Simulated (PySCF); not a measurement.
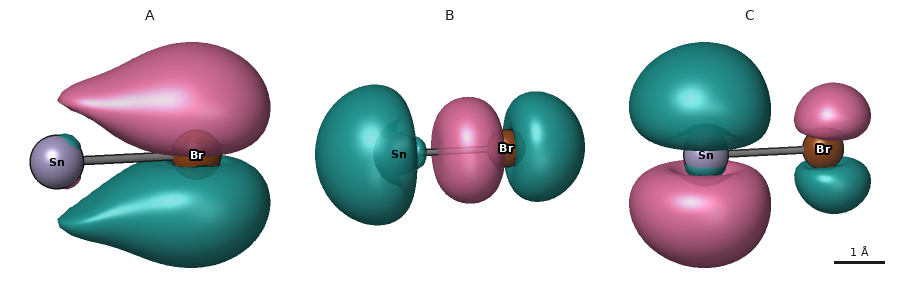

Figure 1: SnBr (charge +1). Three frontier orbitals, each drawn at the value that holds 80 % of its norm (teal and pink are the two phases), in no order; of a degenerate pair one member is drawn.

Core potentials replace the inner electrons of Sn.

Method: PBE0/def2-SVP, non-relativistic Hamiltonian with scalar-relativistic core potentials where named, at a bond length of 2.431 Å (PySCF 2.14.0).

### Label each orbital by symmetry, say whether it is occupied, and order them by energy.

Orbital B: σ, occupied, −14.60 eV; shared between the atoms (Sn 45 %, Br 55 %).
Orbital A: π, occupied, −14.38 eV; mainly on Br (90 %).
Orbital C: π, empty, −8.97 eV; mainly on Sn (90 %).
